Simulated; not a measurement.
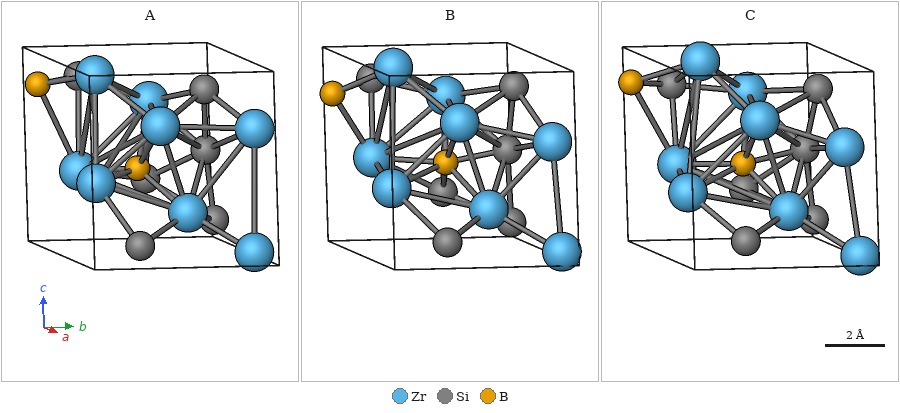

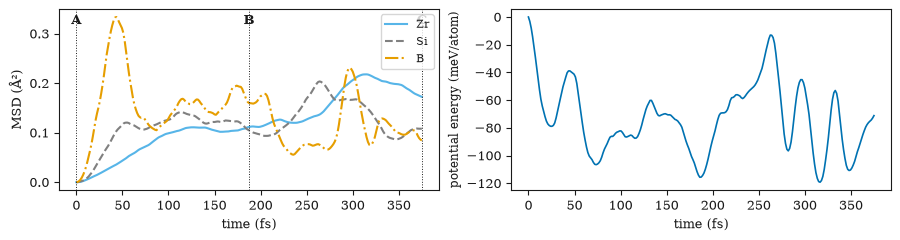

First-principles dynamics of an amorphous cell of composition Zr$_{4}$Si$_{3}$B (16 atoms in the cell), 375 fs long. It starts from the last geometry of an earlier run, with fresh velocities. Frames (A at 0 fs, B at 188 fs, C at 375 fs) and the history of the run. The picture is a ball-and-stick view of the simulation cell, seen slightly off an axis. Bonds to atoms that aren't drawn are left out.

Method: DFT PBE, scalar-relativistic, plane waves, PAW. Run with plane-wave cutoff 420 eV; k-point mesh 1 × 1 × 1; Fermi-Dirac smearing 0.0991 eV; volume 0.96 times that of the reference cell; set temperature 1150 K; time step 1.5 fs.

Input file:
```yaml
crystal:
  lattice:
    - [6.609711, 0.110313, -0.281118]
    - [0.110313, 6.590489, -0.094821]
    - [-0.281118, -0.094821, 6.605964]
  atoms:
    - { symbol: Zr, position: [0.1827842462, 0.610721319, 0.7354832422] }
    - { symbol: Zr, position: [0.8296484081, 0.948745502, 0.6809107567] }
    - { symbol: Zr, position: [0.5769629894, 0.1713589527, 0.3800091563] }
    - { symbol: Zr, position: [0.4732651426, 0.2181804031, 0.9214510136] }
    - { symbol: Zr, position: [0.650228551, 0.6385248821, 0.2281213512] }
    - { symbol: Zr, position: [0.9245778379, 0.8944666748, 0.0599051356] }
    - { symbol: Zr, position: [0.7300873523, 0.4746395134, 0.6899709308] }
    - { symbol: Zr, position: [0.1502678144, 0.2321518061, 0.3794057506] }
    - { symbol: Si, position: [0.0927207308, 0.612061729, 0.3218510492] }
    - { symbol: Si, position: [0.8507404495, 0.3029497404, 0.0945820444] }
    - { symbol: Si, position: [0.0678919184, 0.2745889896, 0.8539404337] }
    - { symbol: Si, position: [0.3760656156, 0.84125496, 0.5069180069] }
    - { symbol: Si, position: [0.3154545739, 0.8988801676, 0.1355227856] }
    - { symbol: Si, position: [0.5374593835, 0.7867836293, 0.8441393802] }
    - { symbol: B, position: [0.3925057257, 0.4642502283, 0.423257427] }
    - { symbol: B, position: [0.1972662172, 0.0062961706, 0.8369911162] }
  symmetry: { detect: false }
basis:
  ecutwfc: 420
  xc_grid: 1
kpoints:
  mp_grid: { grid: [1, 1, 1], shift: [0.25, 0.25, 0.25] }
hamiltonian:
  xc: pbe
scf:
  occupations: { method: fermi_dirac, width: 0.0991 }
  lower_state_search: "off"
  convergence: { dr2_threshold: 1.0e-05 }
output:
  forces: true
  stress: true
md:
  timestep: 1.5
  n_steps: 250
  ensemble: nvt_langevin
  friction: 0.03
  temperature: 1150.0
  initial_velocities: maxwell_boltzmann
  seed: 59097
```

Launched with:
```bash
dft run input.yaml --threads 2 --pin off --max-ram 5120MiB --backend cpu --events-out ev --progress --plain --runs-dir out
```

What do the frames and curves show?

The mean temperature in the second half is 1134 K (standard deviation 218 K). The potential energy in the second half lies on average 72.4 meV per atom below the first frame. The mean pressure there is 3.0 GPa. Root-mean-square distances from the starting positions over the second half, with the common drift of all atoms taken out: Zr 0.40 Å, Si 0.36 Å, B 0.34 Å. Against the typical shortest distance between atoms in the first frame, about 2.3 Å these are large excursions, but over 375 fs one can't yet tell strong vibration from the start of diffusion.

Limits of the set-up: the periodic images lie only 6.6 Å apart, so the values are limited by the cell's size.

Cost: 5 min on 2 threads of Arm Neoverse V1, on a shared host, peak memory 0.45 GiB.
